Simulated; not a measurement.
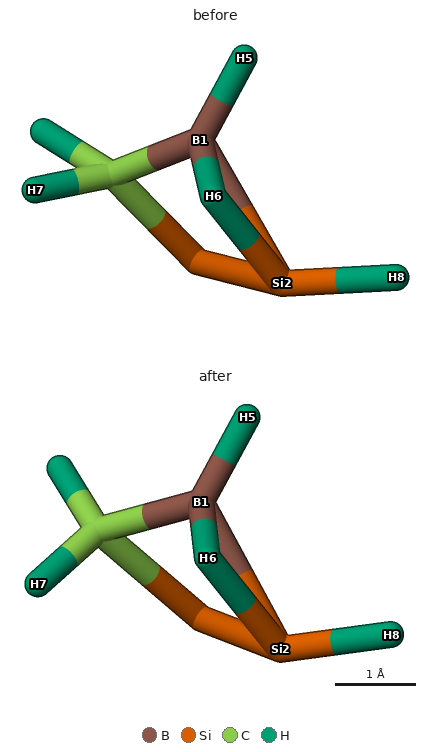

The structure of CH5BSi2 before (top) and after (bottom) a relaxation, at one scale.

The picture is a stick view, seen at a tilt.

It is one of the separated reactants of a reaction.

Computed with an electronic-structure code, RKS PBE-D4/def2-SVP. Settings: force threshold 0.03 eV/Å; at most 250 steps.

Question: Summarise the run.

Answer: Over 7 geometry steps the energy falls by 1.946 eV. The largest force component goes from 3.3 to 0.029 eV/Å. The largest move after the best rigid fit is that of an H atom, 0.45 Å. Largest moves by element: H 0.45 Å, C 0.23 Å, Si 0.12 Å, B 0.03 Å. Among the contacts that change: C–Si 1.778 → 1.988 Å, Si–Si 2.379 → 2.263 Å, H–Si 1.631 → 1.744 Å, B–C 1.486 → 1.553 Å. Among the angles between lasting bonds that change: H–C–H 59.9° → 111.0°, Si–C–H 128.7° → 107.9°, Si–C–H 128.0° → 112.8°. The run took 15 s on 2 threads of Arm Neoverse V2, on a shared host.
